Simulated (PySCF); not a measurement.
# PbBr (charge +1): what the fields show

```xyz
2

Pb    0.0000    0.0000   -0.6935
Br    0.0000    0.0000    1.8275
```

Core potentials replace the inner electrons of Pb.

Method: PBE0/def2-SVP, non-relativistic Hamiltonian with scalar-relativistic core potentials where named, at a bond length of 2.521 Å (PySCF).

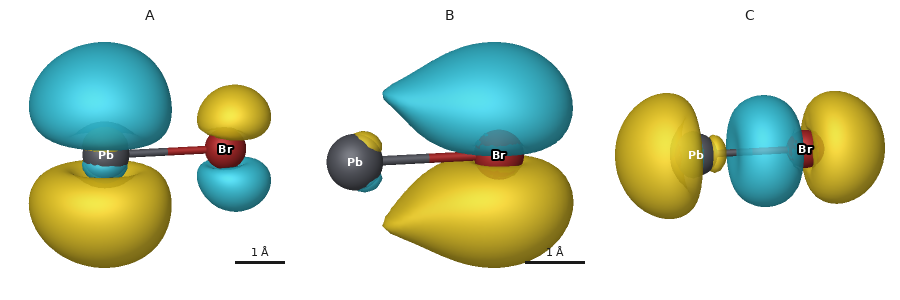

Figure 1. Three frontier orbitals, each drawn at the value that holds 80 % of its norm (yellow and cyan are the two phases), in no order; of a degenerate pair one member is drawn.

Label each orbital by symmetry, say whether it is occupied, and order them by energy.

Answer. Orbital C: σ, occupied, −14.37 eV; shared between the atoms (Pb 35 %, Br 65 %).
Orbital B: π, occupied, −13.86 eV; mainly on Br (90 %).
Orbital A: π, empty, −8.77 eV; mainly on Pb (90 %).

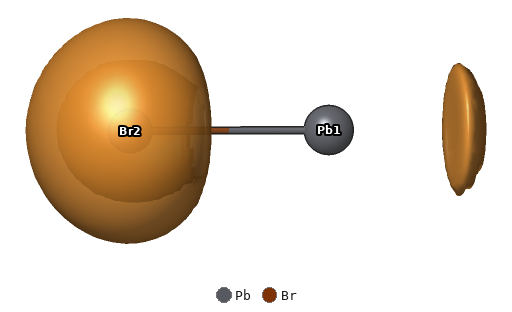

Figure 2. Isosurface of the electron localisation function at 0.75 (orange), seen from one side. Core shells and regions of very low density are left out.

Describe the localisation domains.

Answer. The surface consists of one lobe on Pb, pointing away from the bonds (lone pairs) and one region wrapped around Br (its valence shell). Profiles from the grid: Pb–Br (2.52 Å): the ELF peaks at about 0.70 in the valence shell of Br, 1.0 Å from its nucleus, and drops to about 0.20 between the two atoms.
